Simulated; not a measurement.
**CH3Cl2Ga (SMILES [CH3][Ga]([Cl])[Cl]): density, localisation and related maps**

```csv
atom,x (Å),y (Å),z (Å)
C,-0.2100,0.9792,-0.1186
Ga,0.1804,-0.9111,0.1065
Cl,1.8531,-1.6183,1.2348
Cl,-1.0057,-2.4710,-0.7474
H,-1.1601,1.1135,-0.6338
H,-0.2459,1.4633,0.8584
H,0.5883,1.4444,-0.6999
```

Geometry: PBE0-D4/def2-TZVP.

All numbers below come from an electronic-structure code, RKS PBE0-D4/def2-TZVPP.

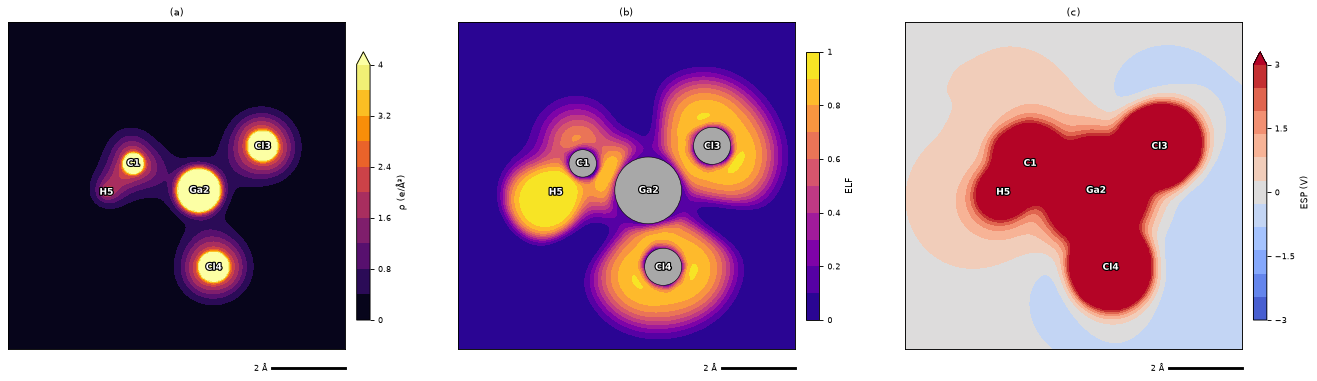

Figure 1. (a) electron density; (b) ELF; (c) electrostatic potential on the plane of atoms C1, Ga2 and Cl4. Grey discs cover the atomic cores in the ELF map.

### What does the map show?

- The plane passes through C, Ga, Cl and H nuclei.
- C–Ga (1.94 Å): ρ is about 0.82 e/Å³ halfway; the ELF peaks at about 0.90 in the valence shell of C, 0.6 Å from its nucleus, and is about 0.50 at the midpoint.
- Ga–Cl (2.14 Å): ρ at the midpoint is about 0.74 e/Å³; the ELF peaks at about 0.80 in the valence shell of Cl, 0.8 Å from its nucleus, and is about 0.60 at the midpoint.
- C–H (1.09 Å): the density is about 2 e/Å³ at the midpoint; the ELF climbs to about 1 towards the hydrogen, as it does in any bond to H (an ordinary covalent bond to hydrogen).
- The ELF also peaks beside Cl4 and Cl3, away from the bonds: lone-pair regions.
- In this plane, outside the dense part of the molecule, the potential is most negative (−0.7 V) near Cl3.

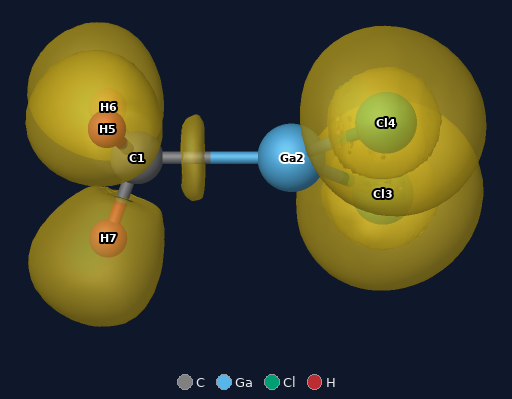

Figure 2. Isosurface of the ELF at 0.8 (yellow), seen from one side. Core shells and regions of very low density are left out.

### Describe the localisation domains.

At this value the surface marks out three regions around hydrogen nuclei, one lobe of the valence shell of C pointing towards Ga (polar bonds) and two regions wrapped around Cl (the valence shell of each).

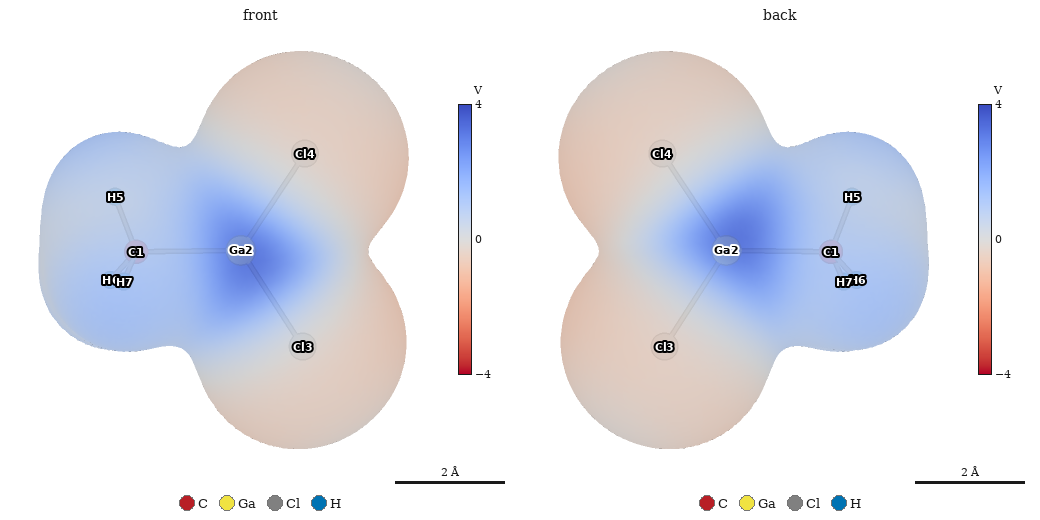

Figure 3. The electrostatic potential painted on the density surface at 0.002 e/bohr³, seen from the front and from behind; the colour scale runs from red (negative) to blue (positive).

### Where is the surface potential most negative and most positive?

The most negative region (about −0.7 V) lies over Cl3 and Cl4, the most positive (about +3.1 V) over Ga2.

Cost: the PBE0-D4/def2-TZVPP single point behind this (7 atoms in its input) took 2.9 s of wall time on 4 threads of Arm Neoverse V1. Command: `dft run in.yaml --threads 4 --pin off --events-out ev --progress --plain --max-ram 10444MiB`. The host was shared, so the time is rough. The program was a development build.
